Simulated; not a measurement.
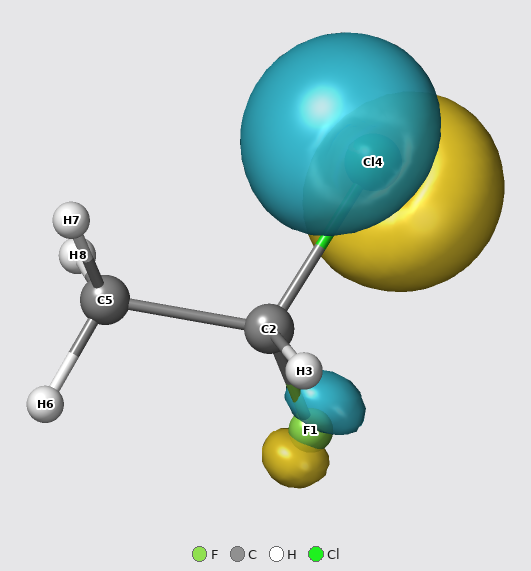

Figure. C₂H₄ClF. The HOMO−1 at ±0.2 Å⁻³ᐟ² (yellow and cyan are the two phases), seen across its widest extent.

The reactant side of a reaction path; geometry: PBE0-D4/def2-TZVP.

These are results of an electronic-structure code, RKS PBE0-D4/def2-TZVPP, not measurements.

| atom | x (Å) | y (Å) | z (Å) |
| --- | --- | --- | --- |
| F | -1.2711 | -1.1482 | -0.2865 |
| C | -0.4630 | -0.0754 | -0.5178 |
| H | -0.0818 | -0.1585 | -1.5365 |
| Cl | -1.4643 | 1.3997 | -0.4931 |
| C | 0.6191 | -0.0125 | 0.5179 |
| H | 1.2027 | -0.9350 | 0.4816 |
| H | 1.2777 | 0.8338 | 0.3240 |
| H | 0.1806 | 0.0961 | 1.5103 |

Question: What is the character of this orbital?

Answer: By Hirshfeld shares it lies mainly on Cl4 (about 85 %); largely a lone pair of Cl4. Its energy is −9.06 eV.

Time and hardware: the PBE0-D4/def2-TZVPP run behind this (8 atoms in its input) took 2.7 s of wall time on 2 threads of Arm Neoverse V1. The host was shared, so the time is rough. The program was a development build.
